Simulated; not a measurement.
# Br on Mg(0001), hcp start, 2x2 cell: work function, bands and core levels, part 2 of 3

Wanted: core-level shifts and unfolded surface bands for Br on Mg(0001), hcp start, 2x2 cell.

DFT, PBE, plane-wave PAW, default files, scalar-relativistic.

So far: The starting structure; Layer-resolved bands, DOS and potential.

## Step 2: Layer-resolved bands, DOS and potential (continued)

Maxima picked by a test of local sharpness, so broad peaks and shoulders can be missing; peaks within 0.45 eV of a curve's cut are left out. Valence peaks, by row:

| photon energy (eV) | binding energy (eV) | height (% of the maximum within 13 eV) | main shell | its share (%) |
| --- | --- | --- | --- | --- |
| 21.2 | 4.35 | 100 | Br 4p | 98.91 |
| 21.2 | 1.7 | 5.914 | Br 4p | 73.66 |
| 21.2 | 0.75 | 4.035 | Br 4p | 69.97 |
| 40.8 | 15.9 | 27.18 | Br 4s | 96.84 |
| 40.8 | 4.4 | 100 | Br 4p | 94.63 |
| 40.8 | 2.5 | 11.29 | Br 4p | 48.33 |
| 40.8 | 1.7 | 11.92 | Mg 3s | 55.55 |
| 40.8 | 0.8 | 10.24 | Mg 3s | 50.66 |
| 40.8 | 0.2 | 6.786 | Mg 3s | 41.45 |
| 1254 | 15.9 | 111 | Br 4s | 99.26 |
| 1254 | 4.4 | 100 | Br 4p | 90.93 |
| 1254 | 3.15 | 19.04 | Br 4p | 49.76 |
| 1254 | 2.5 | 15.73 | Mg 3s | 64.41 |
| 1254 | 1.7 | 16.82 | Mg 3s | 72.97 |
| 1254 | 0.8 | 12.37 | Mg 3s | 73.04 |
| 1254 | 0.2 | 7.599 | Mg 3s | 70.46 |
| 1487 | 15.9 | 118.5 | Br 4s | 99.32 |
| 1487 | 4.4 | 100 | Br 4p | 90.79 |
| 1487 | 3.15 | 19.22 | Mg 3s | 49.92 |
| 1487 | 2.5 | 15.92 | Mg 3s | 64.89 |
| 1487 | 1.7 | 17.02 | Mg 3s | 73.48 |
| 1487 | 0.8 | 12.44 | Mg 3s | 73.9 |
| 1487 | 0.2 | 7.603 | Mg 3s | 71.68 |
| 5950 | 15.9 | 294.3 | Br 4s | 99.68 |
| 5950 | 4.4 | 100 | Br 4p | 87.14 |
| 5950 | 3.1 | 23.18 | Mg 3s | 61.51 |
| 5950 | 2.5 | 20.32 | Mg 3s | 71.9 |
| 5950 | 1.7 | 22.22 | Mg 3s | 79.19 |
| 5950 | 0.8 | 15.95 | Mg 3s | 80.37 |
| 5950 | 0.2 | 9.617 | Mg 3s | 79.33 |

The planar mean, electrostatic potential oscillates, so the rows of the table below give means over windows of 2.59 Å about each position, cut where the curve ends. Its maxima inside the range that stand out by 2 % of the span (Å: eV): 8.9: 0.885, 11.4: 0.999, 14.0: 1.01, 16.6: 0.348. Its minima: 7.5: -11.9, 10.1: -11.8, 12.7: -11.8, 15.4: -11.8, 17.3: -1.26.

From the Fermi level. Table of planar mean, electrostatic potential by z; means over each step:

| z (Å) | planar mean, electrostatic potential (eV) |
| --- | --- |
| 1.29 | 3.83 |
| 3.88 | 3.74 |
| 6.47 | -2.03 |
| 9.06 | -4.13 |
| 11.65 | -4.01 |
| 14.24 | -4.01 |
| 16.84 | -1.44 |
| 19.42 | 3.99 |
| 22.02 | 4.17 |

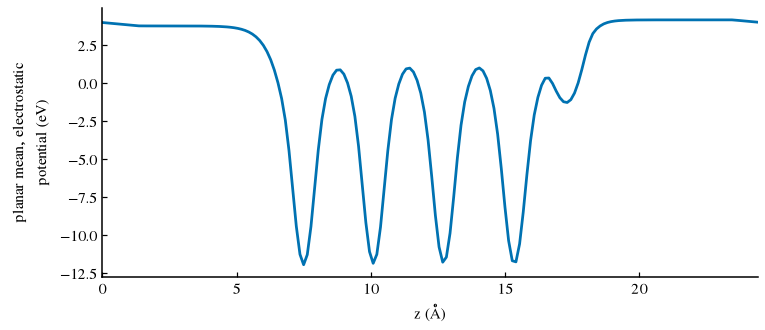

Planar mean, electrostatic potential against z.

The intensity has structure finer than the step of the table below, so its rows give means over 2 eV, whole bins alone (the curve runs from -17.9 to 1.43 eV). Peaks (eV: height): Br K-beta valence -4.4: 100.0; Br K-beta valence, E along x -4.3: 107; Br K-beta valence, E along y -4.3: 107; Br K-beta valence, E along z -4.8: 90.2; Br L3-N1 -15.9: 99.7.

Shapes are the site's partial DOS without matrix elements, which overweights lines from ligand s bands. The intensity by emission energy less the core level's binding energy, zero at the Fermi level; means over each step; values in % of the unpolarised maximum:

| emission energy less the core level's binding energy (eV) | Br K-beta valence | Br K-beta valence, E along x | Br K-beta valence, E along y | Br K-beta valence, E along z | Br L3-N1 | Mg L2,3 |
| --- | --- | --- | --- | --- | --- | --- |
| -16 | 1.49 | 1.40 | 1.40 | 1.66 | 65.4 | 0.894 |
| -14 | 2.10 | 2.03 | 2.03 | 2.23 | 11.8 | 9.0e-4 |
| -12 | 3.30 | 3.21 | 3.21 | 3.50 | 2.36 | 0.00107 |
| -10 | 6.06 | 5.79 | 5.79 | 6.59 | 1.04 | 0.00198 |
| -8 | 14.6 | 13.4 | 13.4 | 16.9 | 0.724 | 0.107 |
| -6 | 51.4 | 47.6 | 47.6 | 58.8 | 1.68 | 37.8 |
| -4 | 87.4 | 92.9 | 92.9 | 76.5 | 1.15 | 75.1 |
| -2 | 37.5 | 38.6 | 38.6 | 35.3 | 0.870 | 86.0 |
| 0 | 14.1 | 13.9 | 13.9 | 14.4 | 0.492 | 27.9 |

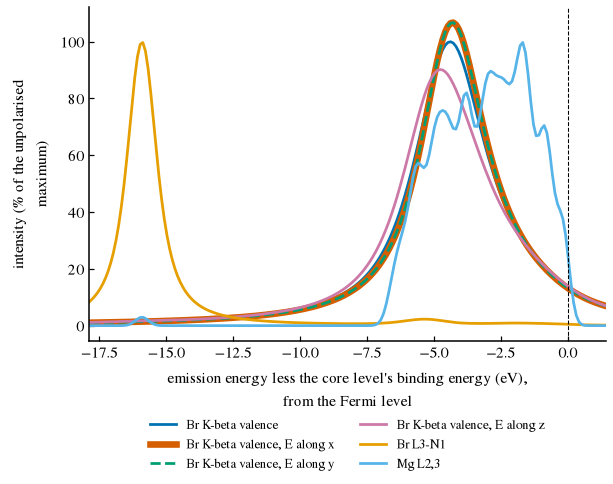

Intensity against emission energy less the core level's binding energy.

Shapes are the site's partial DOS without matrix elements, which overweights lines from ligand s bands. Emission peaks, by row:

| line | energy (eV) | height (%) |
| --- | --- | --- |
| Br K-beta valence | -4.4 | 100 |
| Br K-beta valence, E along x | -4.3 | 106.8 |
| Br K-beta valence, E along y | -4.3 | 106.8 |
| Br K-beta valence, E along z | -4.75 | 90.21 |
| Br L3-N1 | -15.9 | 100 |
| Mg L2,3 | -5.6 | 57.3 |
| Mg L2,3 | -4.65 | 75.8 |
| Mg L2,3 | -3.8 | 82.3 |
| Mg L2,3 | -2.9 | 89.64 |
| Mg L2,3 | -1.7 | 100 |
| Mg L2,3 | -0.9 | 70.57 |

Recipe: projected DOS times atomic cross section and asymmetry factor (linear light, 10° from the polarisation), occupied states only, Fermi edge at 20 K, a Lorentzian width of 0.1 eV growing by 0 eV per eV of binding energy, and a resolution of 0.2 eV. Each atom is damped by exp[−depth/(λ cos θ)], θ = 60° from the normal, λ from the universal curve. Curves are cut 10 eV under the photon energy, above any shell that the free atom's threshold puts out of reach, or at the lower edge of the window: 11.2 eV at 21.2 eV, 17.9 eV at 40.8 eV, 17.9 eV at 1253.6 eV, 17.9 eV at 1486.7 eV and 17.9 eV at 5950 eV. A star in tables and legends marks shells that hold the states left over by the projection (21.2 % of the filled ones), a stand-in for orbitals that the files don't project on. Matrix elements of the solid and inelastic losses aren't modelled, nor non-dipole terms, which matter above 3 keV.

How the area divides among the shells (%):

| shell | 21.2 eV | 40.8 eV | 1253.6 eV | 1486.7 eV | 5950 eV |
| --- | --- | --- | --- | --- | --- |
| Br 4s | 0.0 | 8.6 | 25.7 | 26.8 | 45.1 |
| Br 4p | 94.0 | 69.3 | 47.7 | 46.6 | 30.1 |
| Mg 3s | 5.8 | 19.4 | 26.2 | 26.1 | 24.7 |
| Mg 3p* | 0.2 | 2.8 | 0.5 | 0.4 | 0.1 |

Regions along c: top from 14.1 to 21.4 Å, middle from 10.5 to 14.1 Å, bottom from 3.5 to 10.5 Å.

States with weight above 0.08 nearest the zero at K of the zone, within the window kept, -6.6 to 3.6 eV (levels that the program groups as degenerate share a row):

| E (eV) | weight, total | weight, top | weight, middle | weight, bottom |
| --- | --- | --- | --- | --- |
| -0.67 | 0.17 | 0.13 | 0.03 | 0.01 |
| -0.30 | 0.98 | 0.11 | 0.48 | 0.39 |
| -0.26 | 0.99 | 0.10 | 0.68 | 0.21 |
| -0.25 | 0.94 | 0.04 | 0.36 | 0.54 |
| 0.34 | 0.80 | 0.27 | 0.14 | 0.39 |
| 0.38 | 0.99 | 0.06 | 0.16 | 0.77 |
| 0.41 | 0.75 | 0.46 | 0.15 | 0.14 |
| 0.68 | 0.25 | 0.05 | 0.09 | 0.11 |
| 1.43 | 0.26 | 0.10 | 0.11 | 0.05 |
| 1.60 | 0.91 | 0.29 | 0.26 | 0.36 |

States with weight above 0.08 nearest the zero at Γ of the zone, within the window kept, -6.6 to 3.6 eV (levels that the program groups as degenerate share a row):

| E (eV) | weight, total | weight, top | weight, middle | weight, bottom |
| --- | --- | --- | --- | --- |
| -4.26 | 0.13 | 0.13 | 0.00 | 0.00 |
| -3.97 | 0.64 | 0.20 | 0.19 | 0.25 |
| -2.56 | 0.83 | 0.22 | 0.19 | 0.42 |
| -1.17 | 0.10 | 0.03 | 0.03 | 0.05 |
| -1.02 | 0.54 | 0.15 | 0.15 | 0.23 |
| -0.49 | 0.30 | 0.10 | 0.09 | 0.11 |
| 0.69 | 0.13 | 0.04 | 0.03 | 0.06 |
| 1.32 | 0.82 | 0.26 | 0.15 | 0.39 |
| 2.62 | 0.09 | 0.04 | 0.01 | 0.03 |
| 2.95 | 0.94 | 0.27 | 0.12 | 0.40 |

States with weight above 0.08 nearest the zero at M of the zone, within the window kept, -6.6 to 3.6 eV (levels that the program groups as degenerate share a row):

| E (eV) | weight, total | weight, top | weight, middle | weight, bottom |
| --- | --- | --- | --- | --- |
| -1.71 | 0.33 | 0.01 | 0.14 | 0.17 |
| -1.17 | 0.30 | 0.06 | 0.05 | 0.18 |
| -1.13 | 0.63 | 0.31 | 0.13 | 0.20 |
| -1.05 | 0.63 | 0.08 | 0.15 | 0.40 |
| -1.02 | 0.15 | 0.05 | 0.03 | 0.07 |
| -0.49 | 0.23 | 0.06 | 0.10 | 0.08 |
| 0.18 | 0.33 | 0.13 | 0.10 | 0.10 |
| 0.28 | 0.62 | 0.12 | 0.21 | 0.30 |
| 0.51 | 0.61 | 0.22 | 0.22 | 0.18 |
| 0.69 | 0.29 | 0.07 | 0.10 | 0.12 |

The largest force component on a free atom is 0.016 eV/Å, so the atoms are at rest for these settings too. At the Fermi level the DOS is 8.24 states/eV a cell.

## Step 3: Core levels by total-energy differences

XPS shifts tell sites apart. Each chosen atom gets a core hole in a self-consistent pass of its own.

Input file input.yaml:

```yaml
crystal:
  lattice:
    - [6.38, 0.0, 0.0]
    - [3.19, 5.5252420761, 0.0]
    - [0.0, 0.0, 24.535]
  atoms:
    - { symbol: Br_h, position: [0.3335544398, 0.3333280073, 0.7073042585] }
    - { symbol: Mg_h, position: [8.53611e-05, -1.8294e-06, 0.6194898803] }
    - { symbol: Mg, position: [0.5064143267, -0.0127057339, 0.6268864841] }
    - { symbol: Mg, position: [-0.0126240229, 0.5063413674, 0.6268856746] }
    - { symbol: Mg_h, position: [0.5064212963, 0.5063570503, 0.6268877064] }
    - { symbol: Mg, position: [0.8324044034, 0.3352379503, 0.5171810289] }
    - { symbol: Mg, position: [0.3333588825, 0.3333331711, 0.5207633458] }
    - { symbol: Mg, position: [0.8324096131, 0.8323849059, 0.5171827727] }
    - { symbol: Mg, position: [0.3352747612, 0.8323736319, 0.517178178] }
    - { symbol: Mg_h, position: [0.0, 0.0, 0.411453026] }
    - { symbol: Mg, position: [0.5, 0.0, 0.411453026] }
    - { symbol: Mg, position: [0.0, 0.5, 0.411453026] }
    - { symbol: Mg, position: [0.5, 0.5, 0.411453026] }
    - { symbol: Mg, position: [0.833333333, 0.333333333, 0.305685755] }
    - { symbol: Mg, position: [0.333333333, 0.333333333, 0.305685755] }
    - { symbol: Mg, position: [0.833333333, 0.833333333, 0.305685755] }
    - { symbol: Mg, position: [0.333333333, 0.833333333, 0.305685755] }
kpoints:
  mp_grid: { grid: [6, 6, 1] }
scf:
  occupations: { method: fermi_dirac, width: 0.05 }
  n_extra_bands: 14
hamiltonian:
  xc: pbe
  pseudopotentials: { kind: paw }
output:
  forces: true
  write_potential: true
  volumetric_format: []
  core_levels:
    shells: { Br_h: "3d", Mg_h: "2p" }
    counted_from: fermi_level
    add_spin: false
efield:
  axis: 3
  dipole_correction: true
```

On the command line:

```console
$ dft run input.yaml --threads 8 --pin off --max-ram 20480MiB --backend cpu --events-out ev --progress --plain --runs-dir out
```

Numbers of over 12 decimals in the logs are rounded to 6 here.

What it wrote:

```text
[...]
Crystal: 17 atoms, lattice volume = 864.884 Å³
Basis set: ecut = 420 eV, 16929 PW (Γ), exchange–correlation on 90×90×360 points (8 copies of the dense FFT grid, shifted against one another)
Bands: 98, of which v1, the nominal top of the filled ones, is band 84 counted from 1 (83 counted from 0)
Symmetry: 1 space group operations
[...]
k-points: 20 of 36 (time reversal used)
[...]
SCF iter   1: F=—  HF=-33563.726903 eV  |F-HF|=—  |Δ(HF+E_count)|=         —  Δρ=1.45e-3  dr2=4.07e-1  ethr=1.77e-3  p=-0.092 e·Å  D=-1.93e-2 V/Å  ΔV_dip=0.47 eV  dr2_dipole=1.74e-1  V_vac-E_F(+/−)=4.24/3.77 eV  ⟨swp⟩=14.7  Hψ=10905  notcnv=0  defer=15
[...]
SCF iter   7: F=-33563.705698 eV  HF=-33563.705698 eV  |F-HF|=3.62e-9  |Δ(HF+E_count)|=   1.66e-7  Δρ=8.64e-7  dr2=1.55e-8  ethr=5.99e-11  p=-0.078 e·Å  D=-1.62e-2 V/Å  ΔV_dip=0.40 eV  dr2_dipole=1.38e-9  V_vac-E_F(+/−)=4.17/3.77 eV  ⟨swp⟩=23.8  Hψ=13993  notcnv=0
SCF 1 converged in 7 iterations: F = -33563.705698 eV  dr2 = 1.55e-8
[...]
── core hole 1/4: 3d of Br_h 0 ──
── 3d of Br_h 0: 69.269 eV over the cell without the hole, in 8 iterations ──
── core hole 2/4: 2p of Mg_h 1 ──
── 2p of Mg_h 1: 49.809 eV over the cell without the hole, in 8 iterations ──
── core hole 3/4: 2p of Mg_h 4 ──
── 2p of Mg_h 4: 50.166 eV over the cell without the hole, in 8 iterations ──
── core hole 4/4: 2p of Mg_h 9 ──
── 2p of Mg_h 9: 49.791 eV over the cell without the hole, in 8 iterations ──
SCF converged after 7 iterations
Free energy (F): -33563.705698 eV
[...]
Internal energy: -33563.642420 eV  (E = F + TS)
E sigma→0 (E₀):  -33563.674059 eV
Entropy (-TS):   -0.063278 eV (-3.722 meV/atom)
Fermi energy:    0.473756 eV
Dipole field:    D = -0.016274 V/Å  (p = -0.077782 e·Å, saw-weighted, corrected)
Work function:   Φ+ = 4.1736 eV   Φ− = 3.7742 eV
[...]
--- Forces (eV/Å), atoms counted from 1 ---
  atom   1  Br_h    -0.00079900     0.00000847    -0.01572213
  atom   2  Mg_h    -0.00015920    -0.00001196    -0.00971707
  atom   3  Mg       0.00010138     0.01074839     0.00747653
  atom   4  Mg       0.00952008    -0.00543761     0.00779623
  atom   5  Mg_h    -0.00907855    -0.00529951     0.00716456
  atom   6  Mg       0.00004300    -0.00269473     0.00338993
  atom   7  Mg       0.00003461    -0.00001242    -0.01108081
  atom   8  Mg       0.00236469     0.00134237     0.00337957
  atom   9  Mg      -0.00231774     0.00136508     0.00346133
  atom  10  Mg_h     0.00002247     0.00000181     0.07492382
  atom  11  Mg       0.00016001     0.07043775     0.07670610
  atom  12  Mg       0.06104314    -0.03515895     0.07672505
  atom  13  Mg      -0.06094781    -0.03528873     0.07669646
  atom  14  Mg      -0.00007772    -0.01986832    -0.08357816
  atom  15  Mg       0.00007952    -0.00000156    -0.05045877
  atom  16  Mg       0.01721057     0.00998283    -0.08357072
  atom  17  Mg      -0.01719943     0.00988665    -0.08358715
  max |Σ_I F_I| component: 4.77e-6 eV/Å
--- Band table (eV; the first three rows and the last of 20) ---
  k-point 0: bands = [... 80 lower, -0.6583, -0.5741, -0.5740, -0.5447, -0.0138, 0.6592, 0.7588, 0.7589, ... 10 higher]
  k-point 1: bands = [... 80 lower, -0.4450, -0.2941, -0.1348, 0.1127, 0.3856, 0.5910, 0.6559, 1.1859, ... 10 higher]
  k-point 2: bands = [... 80 lower, -0.2838, 0.0286, 0.2996, 0.5929, 0.7664, 1.4477, 1.5356, 1.6028, ... 10 higher]
  k-point 19: bands = [... 80 lower, -0.3779, -0.2041, 0.7624, 0.8276, 1.1726, 1.5761, 2.0842, 2.0906, ... 10 higher]
--- Core levels from the Fermi level (as output.core_levels.counted_from types it; a hole's nearest image at 6.4 Å) ---
  the holes have no spin, as output.core_levels.add_spin types it
  atom         alike  shell      binding/eV   shift/eV difference/eV images/eV   SCF
  Br_h 0           1     3d          69.269     +0.000        69.269         –     8
  Mg_h 1           1     2p          49.809     +0.000        49.809         –     8
  Mg_h 4           1     2p          50.166     +0.358        50.166         –     8
  Mg_h 9           1     2p          49.791     -0.017        49.791         –     8
  the dataset of Br_h with a 3d hole: scattering error 0.012 eV (0.002 eV in the local channel); free atom: scalar-relativistic, large and small components
  the two lines of Br_h's 3d: 3d3/2 +0.616 eV and 3d5/2 -0.411 eV off its levels, 2 : 3 in strength
  the dataset of Mg_h with a 2p hole: scattering error 0.005 eV (0.000 eV in the local channel); free atom: scalar-relativistic, large and small components
  the two lines of Mg_h's 2p: 2p1/2 +0.179 eV and 2p3/2 -0.090 eV off its levels, 1 : 2 in strength
```

Elapsed: 81 s, on 8 threads of Intel Xeon Platinum 8375C at 2.90GHz (Ice Lake), shared host; peak memory 3.8 GiB; 11 min of CPU time.

This step gave:

| Property | Result |
| --- | --- |
| Fermi energy | 0.4738 eV |

Levels are total-energy differences with one electron taken from the core. The electron goes to the Fermi level, so the difference is a binding energy from E_F. The hole's nearest image is 6.4 Å away, and the holes carry no spin, so absolute levels are rough.

| atom | region | shell | level (eV) | shift (eV) | potential at nucleus, shift (V) | j lines (eV) | doubts |
| --- | --- | --- | --- | --- | --- | --- | --- |
| Br1 | adsorbate | 3d | 69.27 | - | +0.00 | 69.89 / 68.86 | - |
| Mg2 | layer 1 | 2p | 49.81 | +0.02 | +0.14 | 49.99 / 49.72 | - |
| Mg5 | layer 1 | 2p | 50.17 | +0.38 | +0.46 | 50.35 / 50.08 | - |
| Mg10 | layer 3 | 2p | 49.79 | +0.00 | +0.00 | 49.97 / 49.70 | - |

Levels of p, d and f shells are means over their two j lines, weighted by degeneracy; the splitting comes from the atom's own solve. Shifts count from the last listed atom of each element. A higher potential at the nucleus binds core electrons more tightly, so that column is a rough initial-state shift.

The Mg 2p lines of the listed atoms alone (other atoms of the cell aren't counted), as Gaussians 0.5 eV wide, no depth weighting. The intensity by Mg 2p level; read off at these points:

| Mg 2p level (eV) | intensity (%) |
| --- | --- |
| 48.750 | 0.00241 |
| 49.000 | 0.248 |
| 49.250 | 6.39 |
| 49.500 | 43.6 |
| 49.750 | 93.2 |
| 49.879 | 100.0 |
| 50.000 | 93.7 |
| 50.250 | 55.6 |
| 50.500 | 18.8 |
| 50.750 | 2.94 |
| 51.000 | 0.146 |
| 51.250 | 0.00190 |

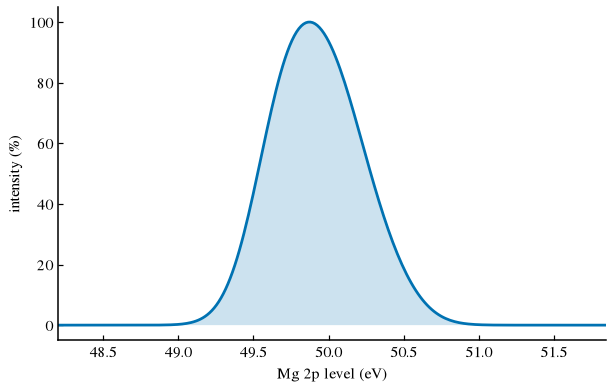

Intensity against Mg 2p level.

(Part 2 of 3 ends here.)

[Logs are printed without paths, hosts, clocks, repeated set-up lines and the standing remarks that a program may print on its own settings, such as how far it seeks lower states.]

[Hosts, paths, dates, database ids (printed as entryN), source tags and the programs' standing remarks are cut or masked in the printed files.]

[Maps of the electrostatic potential energy from the program leave out the sawtooth potential of an applied field or a dipole correction, so their vacuum need not be flat; work functions include it.]
